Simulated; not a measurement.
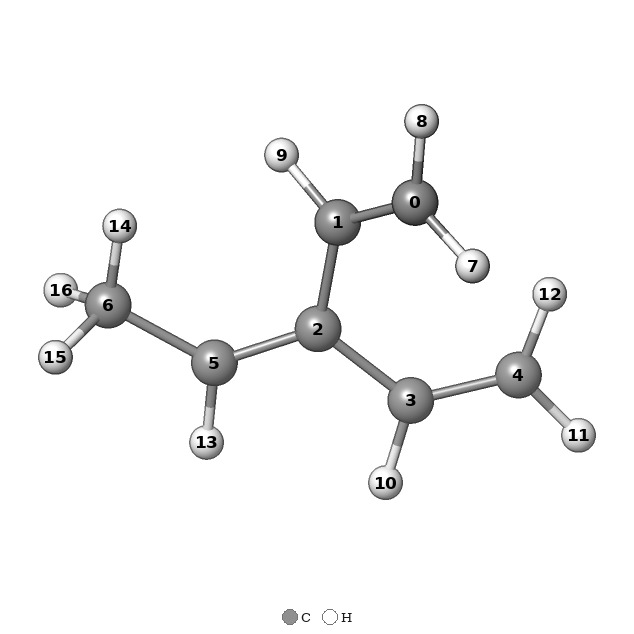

The picture shows the input geometry. Atoms are numbered from 0, in the order of the input.

Input file:

```yaml
crystal:
  periodic: [false, false, false]
  atoms:
    - {symbol: C, position_ang: [2.217273, -0.069184, -0.124340]}
    - {symbol: C, position_ang: [1.051034, 0.511721, 0.141418]}
    - {symbol: C, position_ang: [-0.280434, -0.067407, -0.088152]}
    - {symbol: C, position_ang: [-0.559035, -0.879554, -1.274287]}
    - {symbol: C, position_ang: [0.189176, -1.013764, -2.367357]}
    - {symbol: C, position_ang: [-1.291379, 0.149748, 0.773500]}
    - {symbol: C, position_ang: [-1.255290, 0.933617, 2.035073]}
    - {symbol: H, position_ang: [2.281912, -1.062768, -0.551602]}
    - {symbol: H, position_ang: [3.150137, 0.432531, 0.104359]}
    - {symbol: H, position_ang: [1.068006, 1.498517, 0.595965]}
    - {symbol: H, position_ang: [-1.518816, -1.391287, -1.245467]}
    - {symbol: H, position_ang: [-0.154093, -1.622683, -3.194952]}
    - {symbol: H, position_ang: [1.142776, -0.514128, -2.481937]}
    - {symbol: H, position_ang: [-2.248531, -0.309890, 0.535525]}
    - {symbol: H, position_ang: [-0.279917, 1.374129, 2.237565]}
    - {symbol: H, position_ang: [-1.511876, 0.294896, 2.887381]}
    - {symbol: H, position_ang: [-2.000933, 1.735516, 2.017309]}
basis:
  gaussian: {orbitals: "6-31G*"}
magnetization: {spin_polarized: true, initial_magnetization: 0}
hamiltonian: {xc: {name: PBE}, dispersion: d4}
md: {timestep: 2 fs, n_steps: 50, ensemble: nvt_langevin, temperature: 1500, initial_velocities: maxwell_boltzmann, friction: 0.01, seed: 249}
```

It was started with:

```sh
dft run in.yaml --threads 2 --pin off --events-out ev --progress --plain --max-ram 22528MiB --backend cpu
```

What the program printed (its end):

```
mean field -7407.68998517 eV, -272.2275858426 hartree, gradient 3.0e-5 eV, S^2 0.000000; 1 other end points of the search recorded, 0 dependent functions left out
the calculation of the forces begins
reference -7407.69001285 eV, -272.2275868595 hartree; 26, 26 occupied and 99, 99 virtual orbitals, 1593 factors
md step    50: t =   100.00 fs  T =   978.4 K  F+E_penalty+E_count = -7408.08173701 eV  E_kin = 2.149927 eV  (39 SCF iters, 7 dispersion substeps)
Total energy: -7408.08176468 eV, -272.2419834738 hartree
Atom 0 at     2.155518    -0.186180     0.057125 Å, force     1.973295     1.771999     0.326283 eV/Å
Atom 1 at     1.189035     0.709444    -0.037731 Å, force    -3.410191     1.878344     0.960295 eV/Å
Atom 2 at    -0.318921     0.526423    -0.337593 Å, force     2.390010    -1.576872    -3.083444 eV/Å
Atom 3 at    -0.772316    -0.151918    -1.676174 Å, force    -0.279349     2.698442     3.970695 eV/Å
Atom 4 at    -0.002597    -0.930003    -2.385064 Å, force     4.612151     0.205063     2.860151 eV/Å
Atom 5 at    -1.201971     0.746700     0.622575 Å, force    -0.297812    -1.658890    -2.420707 eV/Å
Atom 6 at    -0.908954     0.914904     1.990154 Å, force    -1.393097    -3.299059     2.978455 eV/Å
Atom 7 at     2.089220    -1.201471    -0.243270 Å, force     0.077647    -1.104422    -0.269884 eV/Å
Atom 8 at     3.117555     0.311018     0.374325 Å, force    -0.425964    -1.241962    -0.173365 eV/Å
Atom 9 at     1.310683     1.747377     0.448479 Å, force     0.365404    -1.226188    -0.898601 eV/Å
Atom 10 at    -1.858462    -0.054490    -1.930619 Å, force     0.693591     0.126376     0.092250 eV/Å
Atom 11 at    -0.455907    -1.271487    -3.153238 Å, force    -3.192757    -2.990090    -5.951271 eV/Å
Atom 12 at     1.051588    -1.337522    -2.324793 Å, force    -0.912743     1.103532     0.590294 eV/Å
Atom 13 at    -2.204580     0.506650     0.277899 Å, force    -0.747260     0.298848     0.454498 eV/Å
Atom 14 at    -0.029933     0.577141     2.557329 Å, force     0.547845     0.708848    -0.784514 eV/Å
Atom 15 at    -1.729103     0.366873     2.564692 Å, force     0.547488    -0.414567    -0.465175 eV/Å
Atom 16 at    -1.368578     1.785230     2.184454 Å, force    -0.548259     4.720599     1.814040 eV/Å
Dipole moment:    -0.112863    -0.022845     0.186153 e Å
```

Self-consistency was reached.

Timing: the calculation behind this (17 atoms in its input) took 3 min (wall time) on 2 threads of AMD EPYC 7R13. The host was shared, and the program was a development build.
